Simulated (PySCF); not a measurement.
```xyz
8

C    -0.5507    0.8134    1.7225
C     0.3093   -0.2096    1.5605
B    -1.9447    0.7054    1.0899
Cl    1.9015   -0.2563    2.1944
H    -2.7561    1.5938    1.1998
H    -2.2342   -0.2924    0.4680
H    -0.2156    1.6816    2.2999
H     0.0498   -1.1116    0.9973
```

Geometry: PBE0-D3(BJ)/def2-SVP.

Computed with PySCF, Gaussian-basis quantum chemistry of an isolated molecule with PySCF, energy and nuclear gradient, functional PBE0.

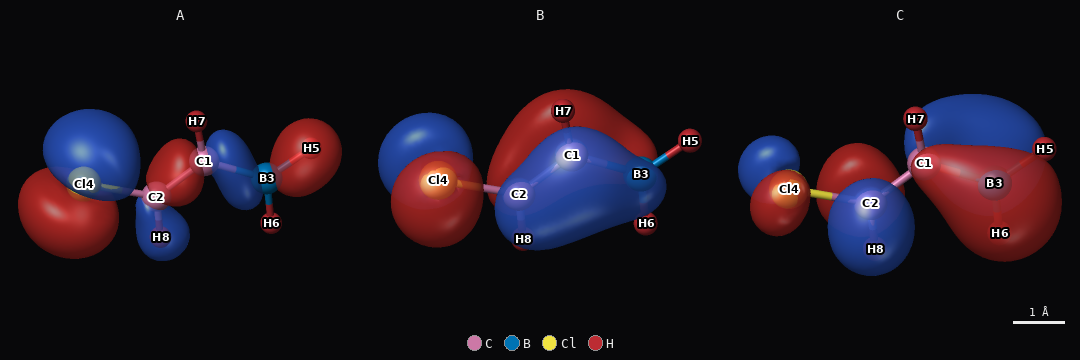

C$_{2}$H$_{4}$BCl. Three frontier orbitals at ±0.1 Å⁻³ᐟ² (blue and red are the two phases), in no order.

### Order the three orbitals by energy and name them.

A is the HOMO−1 (−9.26 eV). By Hirshfeld shares it lies mainly on Cl4 (about 70 %), C2 (about 10 %), C1 (about 5 %) and B3 (about 5 %); it is symmetric in the molecular plane (an in-plane orbital: σ, lone-pair or in-plane π type); largely a lone pair of Cl4. B is the HOMO (−8.13 eV). Its weight (Hirshfeld) is mainly on Cl4 (about 35 %), C1 (about 35 %), C2 (about 20 %) and B3 (about 10 %); it changes sign across the molecular plane (π type); π-bonding across C1–C2; π-antibonding (a node) across C2–Cl4. C is the LUMO (−2.33 eV). By Hirshfeld shares it lies mainly on B3 (about 40 %), C2 (about 25 %), C1 (about 15 %) and Cl4 (about 10 %); it changes sign across the molecular plane (π type); π-bonding across C1–B3; π-antibonding (a node) across C1–C2 and C2–Cl4.

### What is the HOMO–LUMO gap?

5.80 eV between the orbital energies.

The PySCF run behind this (8 atoms in its input) took 30 s on 2 threads of Intel Xeon Platinum 8259CL (Skylake/Cascade Lake). The host was shared, so the time is rough.
